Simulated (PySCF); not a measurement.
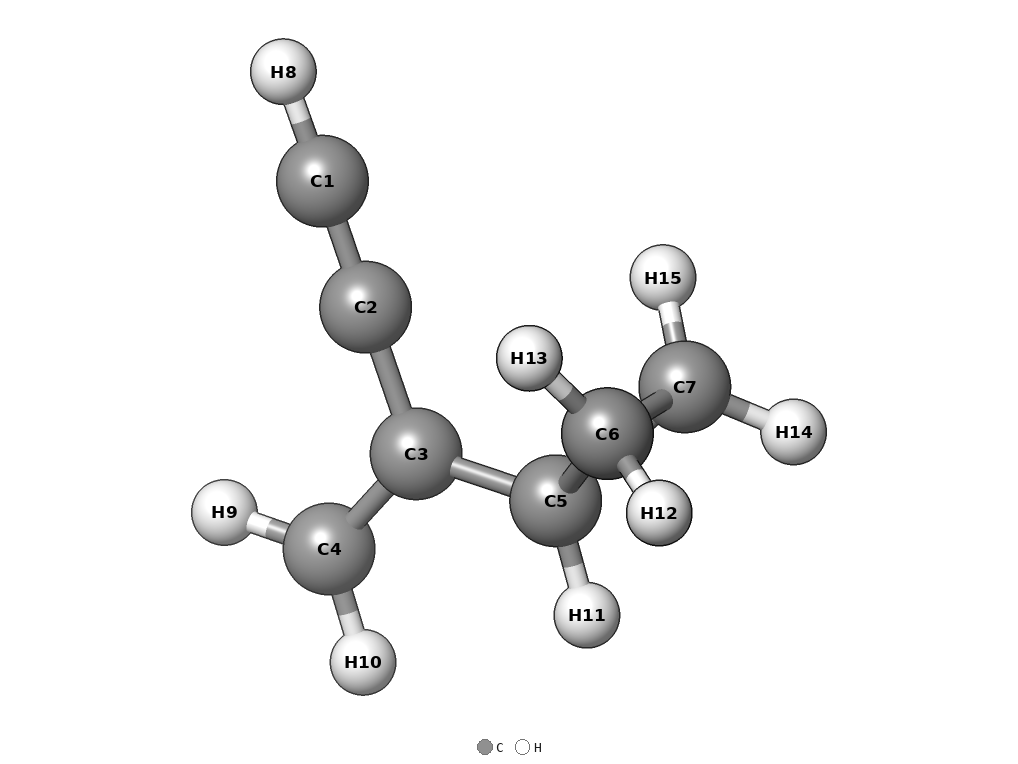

The species has charge +1 and is a spin doublet. The computed structure is the end point of a GFN2-xTB optimisation. No frequency run is at hand to confirm it as a minimum. Level of theory: UKS B3LYP, pcH-1 on C H, non-relativistic (PySCF 2.14.0). Fermi-contact and spin-dipolar terms alone, no spin-orbit part.

### Which nucleus has the largest dipolar (anisotropic) hyperfine coupling?

13C at C4: principal values −49.5, −49.3, 98.8 MHz.

List the isotropic and dipolar parts for the nuclei with the largest dipolar parts, one of each equivalent set.

```json
{"atom": "C4", "isotope": "13C", "a_iso (MHz)": "46.7", "dipolar part (MHz)": "−49.5, −49.3, 98.8"}
{"atom": "C1", "isotope": "13C", "a_iso (MHz)": "11.8", "dipolar part (MHz)": "−14.5, −13.7, 28.3"}
{"atom": "C5", "isotope": "13C", "a_iso (MHz)": "2.0", "dipolar part (MHz)": "−14.2, −12.2, 26.4"}
{"atom": "H9", "isotope": "1H", "a_iso (MHz)": "−40.8", "dipolar part (MHz)": "−22.7, −3.0, 25.7"}
{"atom": "H10", "isotope": "1H", "a_iso (MHz)": "−40.2", "dipolar part (MHz)": "−22.5, −3.1, 25.6"}
{"atom": "C6", "isotope": "13C", "a_iso (MHz)": "1.1", "dipolar part (MHz)": "−8.3, −8.0, 16.3"}
{"atom": "H8", "isotope": "1H", "a_iso (MHz)": "−13.9", "dipolar part (MHz)": "−7.0, −1.8, 8.7"}
{"atom": "C3", "isotope": "13C", "a_iso (MHz)": "−18.3", "dipolar part (MHz)": "−6.7, −1.8, 8.5"}
```

Run time: the PySCF run behind this (15 atoms in its input) took 85 s of wall time on one thread of Arm Neoverse N1, with a peak memory of 1 GiB. The host was shared with other jobs, which can slow a run.
